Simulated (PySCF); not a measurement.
# C₇H₇PS₂: vibronic structure

Aim: compute the vibronic structure of C₇H₇PS₂ (`C#CC[P@@H](=S)c1ccsc1`).

Programs: PySCF 2.14.0, with routines of our own; each step states its level. All values are computed. Atoms count from 0.

## Step 1: The starting structure

17 atoms, charge 0, multiplicity 1; geometry from: GFN2-xTB.

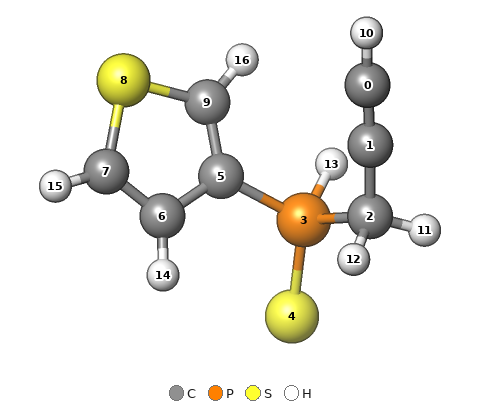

The starting geometry (carbon grey, phosphorus orange, sulfur yellow, hydrogen white).

## Step 2: Vibronic structure: TDDFT PBE/def2-SV(P)

What the job is given:

```
{"job": {"kind": "vib", "xc": "PBE", "basis": "def2-SV(P)", "tda": false}, "charge": 0, "multiplicity": 1}
C      1.519710     2.268797    -0.835872
C      1.788668     1.293236    -0.195999
C      2.047191     0.093761     0.556980
P      0.942365    -1.296766     0.021828
S      1.083722    -2.887012     1.105386
C     -0.702831    -0.573318    -0.128062
C     -1.644650    -0.581492     0.933592
C     -2.806545     0.022221     0.589447
S     -2.781873     0.603229    -1.030581
C     -1.185407     0.029290    -1.252749
H      1.313666     3.139576    -1.383152
H      3.081923    -0.244721     0.430118
H      1.863830     0.252941     1.626686
H      1.293217    -1.409597    -1.330554
H     -1.446639    -1.031427     1.890675
H     -3.687812     0.162506     1.182911
H     -0.685535     0.170805    -2.190563
```

Level: TDDFT PBE/def2-SV(P) vertical-gradient vibronic structure (displaced harmonic oscillators, Condon), gas phase.

Command:

```
$ OMP_NUM_THREADS=1 python excited_run.py task.json out
```

This one command runs all jobs of the session in turn.

The log of the run:

```text
final grid: 72608 points
cycle   1  E = -1407.0733395953  dE =  1.545e+00  |g| = 6.614e-01  |ddm| = 5.182e+00
cycle   2  E = -1406.7999356686  dE =  2.734e-01  |g| = 1.140e+00  |ddm| = 3.411e+00
cycle   3  E = -1407.1797919340  dE = -3.799e-01  |g| = 2.639e-01  |ddm| = 2.714e+00
cycle   4  E = -1407.2002264619  dE = -2.043e-02  |g| = 9.194e-02  |ddm| = 5.527e-01
cycle   5  E = -1407.2015697121  dE = -1.343e-03  |g| = 5.927e-02  |ddm| = 1.486e-01
cycle   6  E = -1407.2024229562  dE = -8.532e-04  |g| = 2.050e-02  |ddm| = 7.282e-02
cycle   7  E = -1407.2025289334  dE = -1.060e-04  |g| = 6.719e-03  |ddm| = 2.675e-02
cycle   8  E = -1407.2025402810  dE = -1.135e-05  |g| = 2.321e-03  |ddm| = 1.133e-02
cycle   9  E = -1407.2025417759  dE = -1.495e-06  |g| = 6.008e-04  |ddm| = 3.784e-03
cycle  10  E = -1407.2025418627  dE = -8.678e-08  |g| = 2.364e-04  |ddm| = 9.541e-04
cycle  11  E = -1407.2025418702  dE = -7.447e-09  |g| = 1.712e-04  |ddm| = 4.988e-04
cycle  12  E = -1407.2025418784  dE = -8.292e-09  |g| = 3.056e-05  |ddm| = 2.648e-04
cycle  13  E = -1407.2025418787  dE = -2.688e-10  |g| = 1.002e-05  |ddm| = 6.366e-05
converged SCF energy = -1407.2025418787

Singlet excitations (eV, f): 3.657 (0.0085)  3.707 (0.0021)  4.809 (0.0096)  4.849 (0.0058)  4.962 (0.0129)  5.009 (0.0105)

State S1  3.6572 eV  f = 0.00852  H->L 0.98
  relaxed dipole 7.250 D, largest gradient of the excitation energy 0.0927 Eh/bohr
  mode    cm-1        S   lambda/meV  Raman
   27    908.2    0.9681     109.0   0.660
   36   1437.9    0.5849     104.3   1.000
    6    176.4    4.0164      87.8   0.103
   25    872.7    0.5886      63.7   0.371
   17    700.3    0.6694      58.1   0.271
   10    374.0    0.8727      40.5   0.101
   18    723.0    0.4324      38.8   0.187
   21    759.1    0.4089      38.5   0.195
    4    105.6    2.6196      34.3   0.024
   15    633.0    0.3977      31.2   0.132
    7    252.5    0.7876      24.7   0.042
   31   1090.9    0.1665      22.5   0.164
  reorganisation energy 0.7835 eV, total S 14.816, 0-0 2.8737 eV
  absorption maximum 3.624 eV, width 0.676 eV

State S5  4.9615 eV  f = 0.01295  H->L+2 0.51, H-1->L+2 0.29, H-1->L+1 0.09
  relaxed dipole 4.053 D, largest gradient of the excitation energy 0.0949 Eh/bohr
  mode    cm-1        S   lambda/meV  Raman
   17    700.3    1.2507     108.6   1.000
    7    252.5    2.5841      80.9   0.269
   27    908.2    0.7148      80.5   0.961
   24    854.0    0.6861      72.6   0.816
   21    759.1    0.4374      41.2   0.411
   34   1340.9    0.2202      36.6   0.646
   31   1090.9    0.2662      36.0   0.516
   25    872.7    0.2985      32.3   0.371
   36   1437.9    0.1750      31.2   0.590
   18    723.0    0.3417      30.6   0.291
    8    276.2    0.8514      29.2   0.106
   20    755.3    0.1936      18.1   0.180
  reorganisation energy 0.7295 eV, total S 11.461, 0-0 4.2320 eV
  absorption maximum 4.922 eV, width 0.646 eV

State S6  5.0091 eV  f = 0.01053  H-1->L+2 0.65, H->L+2 0.22
  relaxed dipole 4.708 D, largest gradient of the excitation energy 0.0907 Eh/bohr
  mode    cm-1        S   lambda/meV  Raman
   24    854.0    1.2858     136.1   1.000
   27    908.2    0.9250     104.2   0.814
   18    723.0    0.6266      56.2   0.349
   34   1340.9    0.2845      47.3   0.545
    6    176.4    2.0632      45.1   0.068
   26    891.2    0.4012      44.3   0.340
   17    700.3    0.4908      42.6   0.257
   31   1090.9    0.3136      42.4   0.398
   25    872.7    0.3382      36.6   0.275
   36   1437.9    0.1738      31.0   0.383
    4    105.6    2.1401      28.0   0.025
   15    633.0    0.2939      23.1   0.126
  reorganisation energy 0.7761 eV, total S 12.431, 0-0 4.2330 eV
  absorption maximum 4.967 eV, width 0.686 eV

State T1  3.5111 eV  f = 0.00000  H->L 0.95
  relaxed dipole 6.223 D, largest gradient of the excitation energy 0.0921 Eh/bohr
  mode    cm-1        S   lambda/meV  Raman
   36   1437.9    0.6049     107.8   1.000
   27    908.2    0.8997     101.3   0.593
   17    700.3    0.6515      56.6   0.255
    6    176.4    2.4558      53.7   0.061
   25    872.7    0.4963      53.7   0.302
    7    252.5    1.4146      44.3   0.072
   10    374.0    0.9202      42.7   0.103
   21    759.1    0.4057      38.2   0.187
   18    723.0    0.4258      38.2   0.178
   15    633.0    0.3846      30.2   0.123
   31   1090.9    0.1802      24.4   0.171
   37   1519.5    0.1207      22.7   0.223
  reorganisation energy 0.7353 eV, total S 12.841, 0-0 2.7758 eV
  absorption maximum 3.474 eV, width 0.668 eV
```

Wall time 99 s (1 thread of Arm Neoverse N1, shared host); peak memory 0.91 GiB.

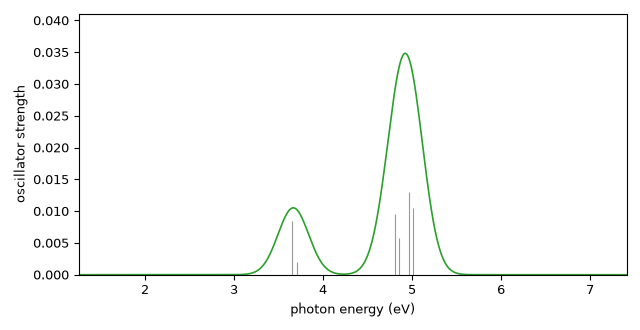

Absorption lines of the singlets. Lines are broadened to a width of 0.40 eV (Gaussian).

## Step 3: Vibronic structure: TDDFT X3LYP/def2-SV(P)

Settings changed since step 2:

```diff
@@ -1,2 +1,2 @@
-{"job": {"kind": "vib", "xc": "PBE", "basis": "def2-SV(P)", "tda": false}, "charge": 0, "multiplicity": 1}
+{"job": {"kind": "vib", "xc": "X3LYP", "basis": "def2-SV(P)", "tda": false, "nstates": 10}, "charge": 0, "multiplicity": 1}
 C      1.519710     2.268797    -0.835872
```

Level: TDDFT X3LYP/def2-SV(P) vertical-gradient vibronic structure (displaced harmonic oscillators, Condon), gas phase.

The log of the run:

```text
final grid: 72608 points
cycle   1  E = -1407.7331658328  dE =  1.807e+00  |g| = 5.488e-01  |ddm| = 5.101e+00
cycle   2  E = -1407.6472830960  dE =  8.588e-02  |g| = 7.601e-01  |ddm| = 2.756e+00
cycle   3  E = -1407.8172046428  dE = -1.699e-01  |g| = 1.527e-01  |ddm| = 1.887e+00
cycle   4  E = -1407.8230357500  dE = -5.831e-03  |g| = 6.843e-02  |ddm| = 3.006e-01
cycle   5  E = -1407.8240366803  dE = -1.001e-03  |g| = 2.988e-02  |ddm| = 9.145e-02
cycle   6  E = -1407.8242699472  dE = -2.333e-04  |g| = 6.671e-03  |ddm| = 3.838e-02
cycle   7  E = -1407.8242808746  dE = -1.093e-05  |g| = 2.376e-03  |ddm| = 9.788e-03
cycle   8  E = -1407.8242823391  dE = -1.464e-06  |g| = 6.881e-04  |ddm| = 3.301e-03
cycle   9  E = -1407.8242824626  dE = -1.235e-07  |g| = 1.694e-04  |ddm| = 9.476e-04
cycle  10  E = -1407.8242824687  dE = -6.122e-09  |g| = 8.473e-05  |ddm| = 2.549e-04
cycle  11  E = -1407.8242824706  dE = -1.834e-09  |g| = 2.050e-05  |ddm| = 1.274e-04
cycle  12  E = -1407.8242824706  dE = -4.547e-11  |g| = 1.497e-05  |ddm| = 3.829e-05
converged SCF energy = -1407.8242824706

Singlet excitations (eV, f): 4.445 (0.0125)  4.547 (0.0033)  5.480 (0.0196)  5.531 (0.0074)  5.645 (0.0466)  5.710 (0.0187)  5.828 (0.0153)  5.909 (0.0807)  6.032 (0.0066)  6.258 (0.0053)

State S1  4.4455 eV  f = 0.01250  H->L 0.81, H-1->L 0.16
  relaxed dipole 6.302 D, largest gradient of the excitation energy 0.0977 Eh/bohr
  mode    cm-1        S   lambda/meV  Raman
   27    908.2    0.9489     106.8   0.725
   36   1437.9    0.5221      93.1   1.000
   25    872.7    0.6304      68.2   0.445
   17    700.3    0.6837      59.4   0.311
    7    252.5    1.7358      54.3   0.103
   21    759.1    0.5193      48.9   0.277
    6    176.4    2.0335      44.5   0.059
   18    723.0    0.4576      41.0   0.222
    3     68.2    4.3138      36.5   0.019
   10    374.0    0.7123      33.0   0.092
   15    633.0    0.3714      29.1   0.138
   31   1090.9    0.1848      25.0   0.204
  reorganisation energy 0.7706 eV, total S 14.671, 0-0 3.6749 eV
  absorption maximum 4.407 eV, width 0.676 eV

State S5  5.6447 eV  f = 0.04663  H-2->L 0.64, H-1->L+2 0.09, H->L+2 0.09
  relaxed dipole 3.235 D, largest gradient of the excitation energy 0.0498 Eh/bohr
  mode    cm-1        S   lambda/meV  Raman
   36   1437.9    0.6743     120.2   1.000
   27    908.2    0.2050      23.1   0.121
   25    872.7    0.1827      19.8   0.100
   31   1090.9    0.1412      19.1   0.121
    3     68.2    2.0250      17.1   0.007
    6    176.4    0.7249      15.9   0.016
   14    610.7    0.2078      15.7   0.056
   22    808.2    0.1356      13.6   0.064
    4    105.6    0.7132       9.3   0.006
   37   1519.5    0.0332       6.3   0.055
   17    700.3    0.0668       5.8   0.024
   15    633.0    0.0703       5.5   0.020
  reorganisation energy 0.3070 eV, total S 5.917, 0-0 5.3377 eV
  absorption maximum 5.570 eV, width 0.466 eV

State S8  5.9089 eV  f = 0.08070  H-3->L 0.73, H-2->L 0.11, H-2->L+2 0.09
  relaxed dipole 3.990 D, largest gradient of the excitation energy 0.0553 Eh/bohr
  mode    cm-1        S   lambda/meV  Raman
   36   1437.9    0.3728      66.5   1.000
   22    808.2    0.5024      50.3   0.426
   24    854.0    0.2121      22.5   0.201
   37   1519.5    0.1090      20.5   0.327
   31   1090.9    0.0970      13.1   0.150
   15    633.0    0.0963       7.6   0.050
   18    723.0    0.0799       7.2   0.054
    3     68.2    0.7216       6.1   0.004
   32   1153.7    0.0390       5.6   0.067
    6    176.4    0.2492       5.5   0.010
   17    700.3    0.0590       5.1   0.038
   14    610.7    0.0633       4.8   0.031
  reorganisation energy 0.2338 eV, total S 2.888, 0-0 5.6751 eV
  absorption maximum 5.873 eV, width 0.412 eV

State T1  3.8128 eV  f = 0.00000  H-2->L 0.82, H->L 0.09
  relaxed dipole 2.929 D, largest gradient of the excitation energy 0.1034 Eh/bohr
  mode    cm-1        S   lambda/meV  Raman
   36   1437.9    1.9935     355.4   1.000
   14    610.7    1.0738      81.3   0.097
   24    854.0    0.1752      18.5   0.031
   34   1340.9    0.0846      14.1   0.037
    8    276.2    0.3981      13.6   0.007
   15    633.0    0.1096       8.6   0.011
    6    176.4    0.3031       6.6   0.002
   25    872.7    0.0448       4.8   0.008
   31   1090.9    0.0314       4.2   0.009
   12    411.3    0.0829       4.2   0.003
   11    405.4    0.0701       3.5   0.003
   18    723.0    0.0388       3.5   0.005
  reorganisation energy 0.5356 eV, total S 4.974, 0-0 3.2772 eV
  absorption maximum 3.719 eV, width 0.668 eV
```

Run time: 2.1 min. Hardware: 1 thread of Arm Neoverse N1, shared host; peak memory 1 GiB.

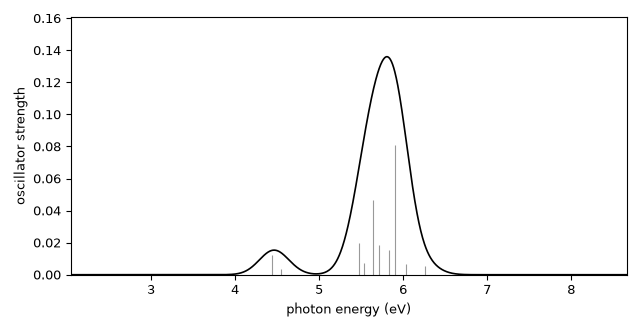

Absorption lines of the singlets. Lines are broadened to a width of 0.40 eV (Gaussian).

## Step 4: Summary of results

```
                                                                                        quantity                      value
  S1: vertical, reorganisation, 0-0, total S (step 2, TDDFT PBE/def2-SV(P), modes from GFN2-xTB)  3.66, 0.78, 2.87 eV; 14.8
  S5: vertical, reorganisation, 0-0, total S (step 2, TDDFT PBE/def2-SV(P), modes from GFN2-xTB)  4.96, 0.73, 4.23 eV; 11.5
  S6: vertical, reorganisation, 0-0, total S (step 2, TDDFT PBE/def2-SV(P), modes from GFN2-xTB)  5.01, 0.78, 4.23 eV; 12.4
S1: vertical, reorganisation, 0-0, total S (step 3, TDDFT X3LYP/def2-SV(P), modes from GFN2-xTB)  4.45, 0.77, 3.67 eV; 14.7
S5: vertical, reorganisation, 0-0, total S (step 3, TDDFT X3LYP/def2-SV(P), modes from GFN2-xTB)   5.64, 0.31, 5.34 eV; 5.9
S8: vertical, reorganisation, 0-0, total S (step 3, TDDFT X3LYP/def2-SV(P), modes from GFN2-xTB)   5.91, 0.23, 5.68 eV; 2.9
```

In words: Some states lie very close; unless symmetry makes them partners, their order is unsure. The vibronic model keeps the ground-state modes (from xTB) and shifts them along the gradient alone, so it can miss much of the relaxation that a full optimisation finds.
